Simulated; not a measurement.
**Slab bands of honeycomb SnTe, 3 layers**

Aim: the slab bands of honeycomb SnTe, 3 layers, with their weight on the outer layers.

Program: an electronic-structure code. Level of theory: plane-wave DFT, PBE-D3(BJ), built-in PAW, in the first sound run; inputs show where later runs differ. Results are calculated unless marked as measured.

## (1) Starting point

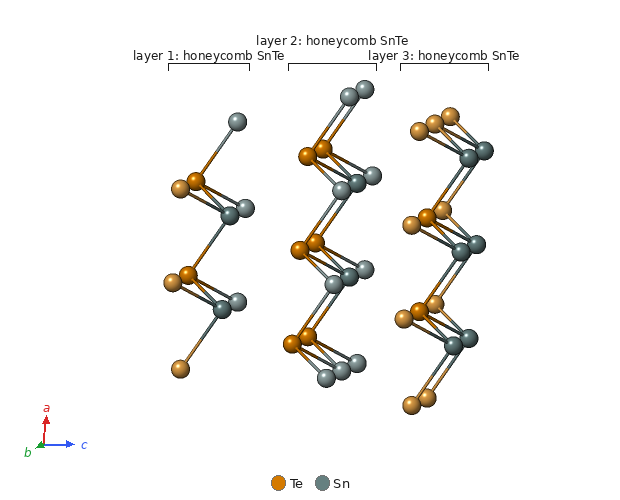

The cell as given, from the side, with the c axis across the page (tellurium orange, tin teal). 2×1×1 cells are drawn. Some periodic images of atoms are drawn too.

The cell holds 6 atoms: 3 Te and 3 Sn. Its edges and angles: a = 4.180 Å, b = 4.180 Å, c = 29.370 Å, α = 90.0°, β = 90.0°, γ = 120.0°. Regions: layer 1: honeycomb SnTe, 2 atoms (1 Te and 1 Sn); layer 2: honeycomb SnTe, 2 atoms (1 Te and 1 Sn); layer 3: honeycomb SnTe, 2 atoms (1 Te and 1 Sn). Vacuum lies along c.

## (2) Relaxation

The structure is relaxed first, because levels and dipoles at a surface follow the positions of the outer atoms.

Input file input.yaml:

```yaml
crystal:
  lattice:
    - [4.18, 0.0, 0.0]
    - [-2.09, 3.6199861878, 0.0]
    - [0.0, 0.0, 29.37]
  atoms:
    - { symbol: Te, position: [0.6666666667, 0.3333333333, 0.3064351379] }
    - { symbol: Sn, position: [0.3333333333, 0.6666666667, 0.3639768471] }
    - { symbol: Te, position: [0.0, 0.0, 0.4712291454] }
    - { symbol: Sn, position: [0.6666666667, 0.3333333333, 0.5287708546] }
    - { symbol: Te, position: [0.3333333333, 0.6666666667, 0.6360231529] }
    - { symbol: Sn, position: [0.0, 0.0, 0.6935648621] }
kpoints:
  mp_grid: { grid: [12, 12, 1] }
hamiltonian:
  xc: pbe
  dispersion: d3bj
scf:
  occupations: { method: fermi_dirac, width: 0.1 }
  convergence: { dr2_threshold: 1.0e-08 }
efield:
  axis: 3
  dipole_correction: true
  ramp_position: 0.97
  ramp_width: 0.06
relax:
  f_tol: 0.01
  max_steps: 60
output:
  write_potential: true
  write_density: true
  volumetric_format: npy
```

The run is started by

```sh
dft run input.yaml --threads 4 --pin off --max-ram 6144MiB --backend cpu --events-out ev --progress --plain --runs-dir out
```

Numbers of over 12 decimals in the logs are rounded to 6 here.

The program printed:

```text
Engine: dft, aarch64-unknown-linux-gnu
Pseudopotentials: kind: paw
Pseudopotential: Te, paw, valence charge 16, recommended cutoff 420 eV (normal), Te.paw
Pseudopotential: Sn, paw, valence charge 14, recommended cutoff 420 eV (normal), Sn.paw
Functional definition: PBE
  parameter kappa = 0.804
  parameter beta = 0.066725
  exchange = pbe_x(kappa = kappa, mu = beta*pi^2/3)
  correlation = pbe_c(beta = beta)
Crystal: 6 atoms, lattice volume = 444.413 Å³
Basis set: ecut = 420 eV, 8613 PW (Γ), exchange–correlation on 60×60×400 points (8 copies of the dense FFT grid, shifted against one another)
Bands: 54, of which v1, the nominal top of the filled ones, is band 45 counted from 1 (44 counted from 0)
Symmetry: 6 space group operations
Space group: P3m1 (ITA 156), of the structure as read, at distance tolerance 7.6e-5 Å
k-points: 19 of 144 (time reversal used)
Non-local potential: Te, projectors of the file, l = 0: 2, l = 1: 2, l = 2: 2, l = 3: 2
Non-local potential: Sn, projectors of the file, l = 0: 2, l = 1: 2, l = 2: 2, l = 3: 2
PAW form: soft (Blöchl's): semilocal exchange-correlation on the pseudo side does not see the compensation charge
PAW one-centre angular grid: Te, 590 points (default); XC on 64 Gauss nodes
PAW one-centre angular grid: Sn, 590 points (default); XC on 64 Gauss nodes
Initial density: superposition of atomic densities (neutral atoms: chi_scale 0, normalization atom), corrected by the library's trained network
Initial wavefunctions: pseudopotential atomic-orbital guess
Functional: x = pbe(κ = 0.804, μ = 0.219515), c = pbe(β = 0.066725)
SCF iter   1: F=—  HF=-39015.486697 eV  |F-HF|=—  |Δ(HF+E_count)|=         —  Δρ=1.47e-3  dr2=2.97e-1  ethr=1.77e-3  p=0.040 e·Å  D=1.64e-2 V/Å  ΔV_dip=-0.48 eV  dr2_dipole=1.94e-1  V_vac-E_F(+/−)=3.80/4.28 eV  ⟨swp⟩=9.7  Hψ=4552  notcnv=0
efield: sawtooth ramp at fractional position 0.9700 (set: `efield.ramp_position`, or a place that a band, a saddle search or an elastic batch's reference lends), width 0.0600; the density the first Hamiltonian is built on has a dipole p = 0.040 e·Å; the dipole correction subtracts the counter field D = 1.64e-2 V/Å, which shifts the + side's vacuum level by -0.48 eV against the − side's; the planar-averaged density in the ramp window peaks in size at 1.1e-5 e/Å³
preconditioner: auto → LDOS  [insulator: Δε(μ)=0.408 eV  Ē_g=7.445 eV  σ=0.100 eV  W_gap=0.77  n_scr=84 (ndim 8)  ℏωp=9.6 eV  f_vac=0.494  D(μ)=0.35/eV (n_scr^D=2)  ε∞_Penn≈2.7  β→1.0]
SCF iter   2: F=—  HF=-39015.555526 eV  |F-HF|=—  |Δ(HF+E_count)|=   6.88e-2  Δρ=3.38e-3  dr2=2.38e0  ethr=3.30e-4  p=0.183 e·Å  D=7.44e-2 V/Å  ΔV_dip=-2.18 eV  dr2_dipole=1.65e0  V_vac-E_F(+/−)=3.08/5.26 eV  ⟨swp⟩=3.1  Hψ=1677  notcnv=0  recentre
SCF iter   3: F=—  HF=-39015.461375 eV  |F-HF|=—  |Δ(HF+E_count)|=   9.42e-2  Δρ=8.67e-4  dr2=1.34e-1  ethr=3.30e-4  p=0.067 e·Å  D=2.74e-2 V/Å  ΔV_dip=-0.80 eV  dr2_dipole=8.81e-2  V_vac-E_F(+/−)=3.66/4.47 eV  ⟨swp⟩=3.1  Hψ=1582  notcnv=0
SCF iter   4: F=—  HF=-39015.448999 eV  |F-HF|=—  |Δ(HF+E_count)|=   1.24e-2  Δρ=6.22e-4  dr2=1.93e-2  ethr=1.49e-4  p=0.095 e·Å  D=3.88e-2 V/Å  ΔV_dip=-1.14 eV  dr2_dipole=1.17e-2  V_vac-E_F(+/−)=3.54/4.68 eV  ⟨swp⟩=1.0  Hψ=1197  notcnv=0
SCF iter   5: F=—  HF=-39015.446901 eV  |F-HF|=—  |Δ(HF+E_count)|=   2.10e-3  Δρ=2.86e-4  dr2=8.20e-4  ethr=2.15e-5  p=0.111 e·Å  D=4.52e-2 V/Å  ΔV_dip=-1.33 eV  dr2_dipole=1.19e-4  V_vac-E_F(+/−)=3.45/4.78 eV  ⟨swp⟩=2.0  Hψ=1111  notcnv=0
SCF iter   6: F=—  HF=-39015.446790 eV  |F-HF|=—  |Δ(HF+E_count)|=   1.12e-4  Δρ=1.55e-4  dr2=4.27e-4  ethr=9.12e-7  p=0.111 e·Å  D=4.52e-2 V/Å  ΔV_dip=-1.33 eV  dr2_dipole=2.07e-4  V_vac-E_F(+/−)=3.46/4.78 eV  ⟨swp⟩=2.4  Hψ=1500  notcnv=0
SCF iter   7: F=—  HF=-39015.446752 eV  |F-HF|=—  |Δ(HF+E_count)|=   3.74e-5  Δρ=5.72e-5  dr2=8.18e-5  ethr=4.74e-7  p=0.109 e·Å  D=4.44e-2 V/Å  ΔV_dip=-1.30 eV  dr2_dipole=2.49e-5  V_vac-E_F(+/−)=3.47/4.77 eV  ⟨swp⟩=2.2  Hψ=1600  notcnv=0
SCF iter   8: F=—  HF=-39015.446735 eV  |F-HF|=—  |Δ(HF+E_count)|=   1.73e-5  Δρ=2.74e-5  dr2=8.58e-6  ethr=9.09e-8  p=0.109 e·Å  D=4.45e-2 V/Å  ΔV_dip=-1.31 eV  dr2_dipole=3.32e-6  V_vac-E_F(+/−)=3.47/4.77 eV  ⟨swp⟩=1.9  Hψ=1094  notcnv=0
SCF iter   9: F=—  HF=-39015.446564 eV  |F-HF|=—  |Δ(HF+E_count)|=   1.71e-4  Δρ=1.29e-5  dr2=1.34e-6  ethr=9.53e-9  p=0.109 e·Å  D=4.46e-2 V/Å  ΔV_dip=-1.31 eV  dr2_dipole=6.76e-8  V_vac-E_F(+/−)=3.47/4.77 eV  ⟨swp⟩=3.0  Hψ=1724  notcnv=0
SCF iter  10: F=—  HF=-39015.446563 eV  |F-HF|=—  |Δ(HF+E_count)|=   3.28e-7  Δρ=3.65e-6  dr2=9.31e-8  ethr=1.49e-9  p=0.109 e·Å  D=4.46e-2 V/Å  ΔV_dip=-1.31 eV  dr2_dipole=9.57e-10  V_vac-E_F(+/−)=3.47/4.77 eV  ⟨swp⟩=3.0  Hψ=2145  notcnv=0
SCF iter  11: F=—  HF=-39015.446563 eV  |F-HF|=—  |Δ(HF+E_count)|=   5.83e-9  Δρ=9.03e-7  dr2=3.32e-8  ethr=1.03e-10  p=0.109 e·Å  D=4.46e-2 V/Å  ΔV_dip=-1.31 eV  dr2_dipole=1.25e-8  V_vac-E_F(+/−)=3.47/4.77 eV  ⟨swp⟩=2.0  Hψ=1896  notcnv=0
SCF iter  12: F=-39015.446563 eV  HF=-39015.446563 eV  |F-HF|=5.02e-10  |Δ(HF+E_count)|=   2.18e-9  Δρ=2.57e-7  dr2=1.57e-9  ethr=1.11e-11  p=0.109 e·Å  D=4.46e-2 V/Å  ΔV_dip=-1.31 eV  dr2_dipole=5.38e-10  V_vac-E_F(+/−)=3.47/4.77 eV  ⟨swp⟩=7.4  Hψ=6018  notcnv=0
SCF 1 converged in 12 iterations: F = -39015.446563 eV  dr2 = 1.57e-9
  greatest PAW one-centre occupation: 0.998 electrons in one spin orbital (limit 2), on the Te atom at site 2 (counted from 0), in its partial waves of l = 2
relax step   1: F+E_penalty+E_count = -39015.44656346 eV  Δ(F+E_penalty+E_count) = +0.000e0 eV  max|allowed force component| = 1.220e-1 eV/Å  Δτ_max = 0.0000 Å  (12 SCF iters, accepted)
Initial density: handed on by an earlier stage of this run
Initial wavefunctions: those handed on with the density
iter 1 solved again at ethr=6.12e-5 eV; its pass at ethr=3.10e-3 eV (dr2=5.50e-2 eV) is discarded
SCF iter   1: F=—  HF=-39015.494965 eV  |F-HF|=—  |Δ(HF+E_count)|=         —  Δρ=3.98e-3  dr2=5.56e-2  ethr=6.12e-5  p=0.109 e·Å  D=4.46e-2 V/Å  ΔV_dip=-1.31 eV  dr2_dipole=3.59e-3  V_vac-E_F(+/−)=3.43/4.74 eV  ⟨swp⟩=1.1  Hψ=4169  notcnv=0
efield: sawtooth ramp at fractional position 0.9700 (set: `efield.ramp_position`, or a place that a band, a saddle search or an elastic batch's reference lends), width 0.0600; the density the first Hamiltonian is built on has a dipole p = 0.109 e·Å; the dipole correction subtracts the counter field D = 4.46e-2 V/Å, which shifts the + side's vacuum level by -1.31 eV against the − side's; the planar-averaged density in the ramp window peaks in size at 9.5e-7 e/Å³
[...]
SCF 3 converged in 9 iterations: F = -39015.512626 eV  dr2 = 1.99e-9
relax step   3: F+E_penalty+E_count = -39015.51262620 eV  Δ(F+E_penalty+E_count) = -1.879e-2 eV  max|allowed force component| = 1.160e-1 eV/Å  Δτ_max = 0.1935 Å  (9 SCF iters, accepted)
[...]
relax step   4: F+E_penalty+E_count = -39015.51476132 eV  Δ(F+E_penalty+E_count) = -2.135e-3 eV  max|allowed force component| = 4.138e-2 eV/Å  Δτ_max = 0.0335 Å  (7 SCF iters, accepted)
[...]
relax step   5: F+E_penalty+E_count = -39015.51618790 eV  Δ(F+E_penalty+E_count) = -1.427e-3 eV  max|allowed force component| = 4.784e-2 eV/Å  Δτ_max = 0.0263 Å  (7 SCF iters, accepted)
[...]
relax step   6: F+E_penalty+E_count = -39015.52967896 eV  Δ(F+E_penalty+E_count) = -1.349e-2 eV  max|allowed force component| = 7.058e-2 eV/Å  Δτ_max = 0.1269 Å  (8 SCF iters, accepted)
[...]
relax step   7: F+E_penalty+E_count = -39015.51748295 eV  Δ(F+E_penalty+E_count) = +1.220e-2 eV  max|allowed force component| = 1.758e-1 eV/Å  Δτ_max = 0.1950 Å  (9 SCF iters, rejected (line search))
[...]
relax step   8: F+E_penalty+E_count = -39015.53528129 eV  Δ(F+E_penalty+E_count) = -5.602e-3 eV  max|allowed force component| = 2.272e-2 eV/Å  Δτ_max = 0.0948 Å  (8 SCF iters, accepted)
SCF iter   1: F=—  HF=-39015.535956 eV  |F-HF|=—  |Δ(HF+E_count)|=         —  Δρ=2.50e-4  dr2=3.40e-4  ethr=3.09e-6  p=0.093 e·Å  D=3.77e-2 V/Å  ΔV_dip=-1.11 eV  dr2_dipole=6.99e-5  V_vac-E_F(+/−)=3.48/4.59 eV  ⟨swp⟩=3.1  Hψ=2554  notcnv=0
efield: sawtooth ramp at fractional position 0.9700 (set: `efield.ramp_position`, or a place that a band, a saddle search or an elastic batch's reference lends), width 0.0600; the density the first Hamiltonian is built on has a dipole p = 0.093 e·Å; the dipole correction subtracts the counter field D = 3.77e-2 V/Å, which shifts the + side's vacuum level by -1.11 eV against the − side's; the planar-averaged density in the ramp window peaks in size at 2.3e-6 e/Å³
preconditioner: auto → LDOS  [metal: Δε(μ)=0.078 eV  Ē_g=7.657 eV  σ=0.100 eV  W_gap=0.19  n_scr=84 (ndim 8)  ℏωp=9.6 eV  f_vac=0.531  D(μ)=1.54/eV (n_scr^D=6)  β→1.0]
SCF iter   2: F=—  HF=-39015.535943 eV  |F-HF|=—  |Δ(HF+E_count)|=   1.28e-5  Δρ=6.86e-5  dr2=7.67e-5  ethr=3.77e-7  p=0.092 e·Å  D=3.74e-2 V/Å  ΔV_dip=-1.10 eV  dr2_dipole=5.43e-8  V_vac-E_F(+/−)=3.48/4.58 eV  ⟨swp⟩=2.1  Hψ=1685  notcnv=0
SCF iter   3: F=—  HF=-39015.535922 eV  |F-HF|=—  |Δ(HF+E_count)|=   2.09e-5  Δρ=4.49e-5  dr2=3.70e-5  ethr=8.52e-8  p=0.092 e·Å  D=3.76e-2 V/Å  ΔV_dip=-1.10 eV  dr2_dipole=8.95e-7  V_vac-E_F(+/−)=3.48/4.59 eV  ⟨swp⟩=2.0  Hψ=1803  notcnv=0
SCF iter   4: F=—  HF=-39015.535915 eV  |F-HF|=—  |Δ(HF+E_count)|=   6.42e-6  Δρ=1.64e-5  dr2=3.68e-6  ethr=4.11e-8  p=0.092 e·Å  D=3.75e-2 V/Å  ΔV_dip=-1.10 eV  dr2_dipole=2.16e-8  V_vac-E_F(+/−)=3.48/4.58 eV  ⟨swp⟩=2.0  Hψ=1127  notcnv=0
SCF iter   5: F=—  HF=-39015.535748 eV  |F-HF|=—  |Δ(HF+E_count)|=   1.68e-4  Δρ=3.45e-6  dr2=2.70e-7  ethr=4.08e-9  p=0.092 e·Å  D=3.75e-2 V/Å  ΔV_dip=-1.10 eV  dr2_dipole=6.88e-9  V_vac-E_F(+/−)=3.48/4.58 eV  ⟨swp⟩=2.0  Hψ=1505  notcnv=0
SCF iter   6: F=-39015.535748 eV  HF=-39015.535748 eV  |F-HF|=2.04e-10  |Δ(HF+E_count)|=   2.47e-8  Δρ=9.00e-7  dr2=8.12e-9  ethr=1.11e-11  p=0.092 e·Å  D=3.75e-2 V/Å  ΔV_dip=-1.10 eV  dr2_dipole=1.48e-10  V_vac-E_F(+/−)=3.48/4.58 eV  ⟨swp⟩=8.6  Hψ=6936  notcnv=0
WARN: dispersion: an atom stands within reach of a switch of its C6 between two reference coordination numbers of its element: through that C6 alone, e_disp changes by 0.025 eV or more while the distances to its neighbours run over a stretch of 0.05 Å that contains this geometry (sites counted from 0 in the run's list of atoms or, in a supercell that it derives, in that cell's: here a list of 6) — site 3 (Sn): coordination number 3.410 (about 3.19 to 3.63 with every neighbour 0.05 Å farther or nearer), switch near 3.419 between the references 2.926 (weight 0.52) and 3.912 (weight 0.48), e_disp changing by some 0.03 eV. [rest of the remark cut]
SCF 9 converged in 6 iterations: F = -39015.535748 eV  dr2 = 8.12e-9
relax step   9: F+E_penalty+E_count = -39015.53574762 eV  Δ(F+E_penalty+E_count) = -4.663e-4 eV  max|allowed force component| = 5.798e-3 eV/Å  Δτ_max = 0.0151 Å  (6 SCF iters, accepted)
NSCF: frozen V_eff on 19 k-points
the band table was solved once a step of the walk had ended and its energy, with any forces and stress, was formed, with the checks that follow a solve (4599 applications of the Hamiltonian). They found nothing against the state; the energy, forces and stress were not computed again (output.eigenvalues in the input reference)
SCF converged after 6 iterations
Free energy (F): -39015.535748 eV
Harris-Foulkes:  -39015.535748 eV  (|F-HF|=2.04e-10)
Internal energy: -39015.484087 eV  (E = F + TS)
E sigma→0 (E₀):  -39015.509918 eV
Entropy (-TS):   -0.051660 eV (-8.610 meV/atom)
Fermi energy:    1.778793 eV
Dipole field:    D = 0.037532 V/Å  (p = 0.092177 e·Å, saw-weighted, corrected)
Work function:   Φ+ = 3.4808 eV   Φ− = 4.5831 eV
Levels:          The Fermi level and band energies are counted from a zero that moves with the ramp; work functions are not
--- Per-component energies (eV) ---
  E_band       = -1770.838265
  E_kinetic    = 1098.194488
  E_local      = -84156.934482  (includes V_loc(G=0)·N_el)
  E_nonlocal   = -1028.469691
  E_hartree    = 42556.033490
  E_xc         = -1520.852863
  E_vxc        = -599.949758  (∫ρ·V_xc dr)
  E_paw        = -26389.900090  (= ΣΔE_a)
  E_vpaw       = -2195.927938  (= ΣTr[D̂ρ^β])
  E_aug_tail   = -0.000614  (compensation charges beyond the density's cutoff)
  E_efield     = 0.001730  (sawtooth field / dipole correction)
  E_vefield    = 0.194294  (∫n·V_field dr)
  E_ewald      = 30428.415331
  E_disp       = -1.971386  (pairwise vdW)
  E_smearing   = -0.051660  (= −TS)
  E_closure    = -0.000000  (closes the sum)
  Σ components = -39015.535748   (vs F -39015.535748, Δ=0.00e0)
--- Forces (eV/Å), atoms counted from 1 ---
  atom   1  Te    -0.00000000    -0.00000000     0.00389745
  atom   2  Sn     0.00000000     0.00000000     0.00000822
  atom   3  Te    -0.00000000    -0.00000000    -0.00579838
  atom   4  Sn    -0.00000000     0.00000000     0.00005920
  atom   5  Te    -0.00000000     0.00000000     0.00243595
  atom   6  Sn    -0.00000000    -0.00000000    -0.00060323
  max |Σ_I F_I| component: 7.83e-7 eV/Å
--- Band table (eV; the first three rows and the last of 19) ---
  k-point 0: bands = [... 41 lower, 0.4986, 0.8028, 0.8028, 1.8531, 2.3662, 3.3900, 3.6161, 3.6161, ... 5 higher]
  k-point 1: bands = [... 41 lower, 0.2339, 0.7154, 0.8107, 2.0147, 2.5861, 3.3161, 3.5980, 3.7002, ... 5 higher]
  k-point 2: bands = [... 41 lower, -0.1092, 0.4896, 0.7401, 1.6122, 2.5728, 3.2600, 3.6926, 3.8083, ... 5 higher]
  k-point 18: bands = [... 41 lower, -1.3478, -0.7382, -0.3310, 0.0176, 2.1979, 2.6923, 2.8038, 4.0835, ... 5 higher]
--- Relaxed structure (9 steps of the walk, 8 accepted, 0 SCFs on fresh bases) ---
  F+E_penalty+E_count = -39015.53574762 eV   max|allowed force component| = 5.798e-3 eV/Å
  atoms:
    - { symbol: Te, position: [0.666667, 0.333333, 0.327822] }
    - { symbol: Sn, position: [0.333333, 0.666667, 0.384059] }
    - { symbol: Te, position: [-4.375238250172301e-18, 0, 0.465620] }
    - { symbol: Sn, position: [0.666667, 0.333333, 0.524447] }
    - { symbol: Te, position: [0.333333, 0.666667, 0.619996] }
    - { symbol: Sn, position: [-1.2098142547318637e-17, 0, 0.678056] }
```

Run time: 3.5 min. Hardware: 4 threads of Arm Neoverse V2, shared host; peak memory 0.99 GiB.

Step by step:

```tsv
step	energy less that of the first step (eV)	largest force component (eV/Å)
1	0.0000	0.1220
2	-0.0473	0.1099
3	-0.0661	0.1160
4	-0.0682	0.0414
5	-0.0696	0.0478
6	-0.0831	0.0706
7	-0.0709	0.1758
8	-0.0887	0.0227
9	-0.0892	0.0058
```

Relaxation step 7 was tried and not accepted.

The run keeps the 6 symmetry operations that it works with, so distortions that break them were not tested.

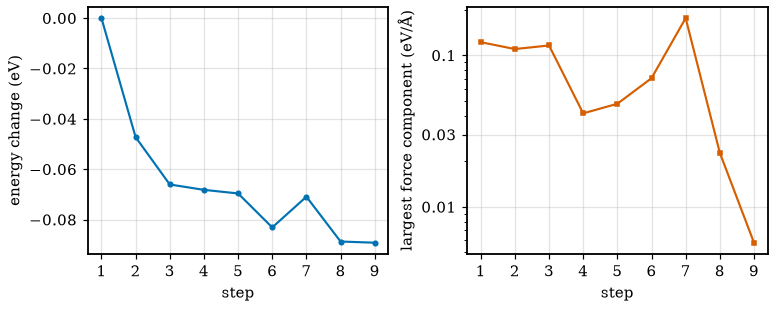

Energy and largest force along the relaxation.

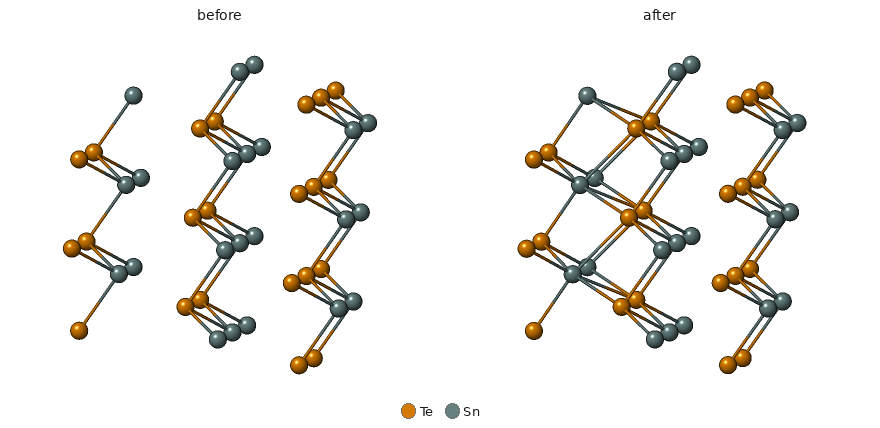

The structure before and after the relaxation, drawn at the same scale.

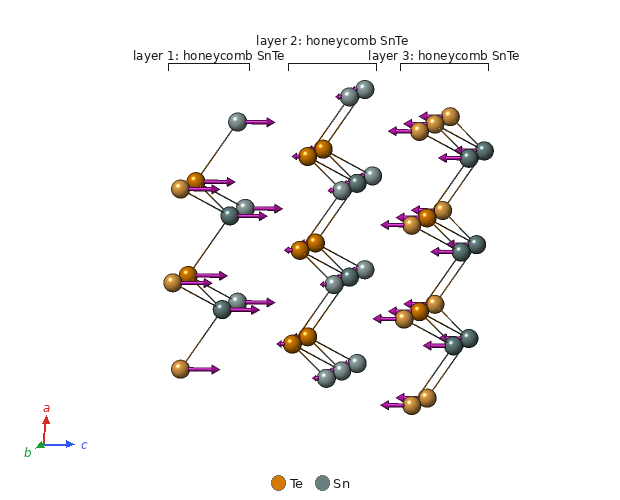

Displacements in the relaxation, exaggerated; the longest in the cell stands for 0.63 Å. 2×1×1 cells are drawn. Some periodic images of atoms are drawn too.

The atoms that moved most (Å):

```tsv
atom	dx	dy	dz	length
Te1	0.000	0.000	0.628	0.628
Sn2	0.000	0.000	0.590	0.590
Te5	0.000	0.000	-0.471	0.471
Sn6	0.000	0.000	-0.455	0.455
Te3	0.000	0.000	-0.165	0.165
Sn4	0.000	0.000	-0.127	0.127
```

Final coordinates:

```xyz
6
Lattice="4.1800 0.0000 0.0000 -2.0900 3.6200 0.0000 0.0000 0.0000 29.3700" Properties=species:S:1:pos:R:3
Te    2.0900    1.2067    9.6281
Sn    0.0000    2.4133   11.2798
Te    0.0000    0.0000   13.6753
Sn    2.0900    1.2067   15.4030
Te    0.0000    2.4133   18.2093
Sn    0.0000    0.0000   19.9145
```

Numbers from this step:

- energy at zero smearing: -39015.5099 eV
- work function, upper face: 3.481 eV
- work function, lower face: 4.583 eV
- dipole along the normal: 0.09218 e·Å
- step between the vacuum levels: -1.102 eV

The relaxation took 9 steps and lowered the energy by 0.089 eV; the largest force on the free atoms ends at 0.0058 eV/Å.

The work function of the upper face is 3.48 eV.

(Part 1 of 3 ends here.)

[Logs are printed without paths, hosts, clocks, repeated set-up lines and the standing remarks that a program may print on its own settings, such as how far it seeks lower states.]

[Hosts, paths, dates, database ids (printed as entryN), source tags and the programs' standing remarks are cut or masked in the printed files.]

[Maps of the electrostatic potential energy from the program leave out the sawtooth potential of an applied field or a dipole correction, so their vacuum need not be flat; planar profiles and work functions include it.]
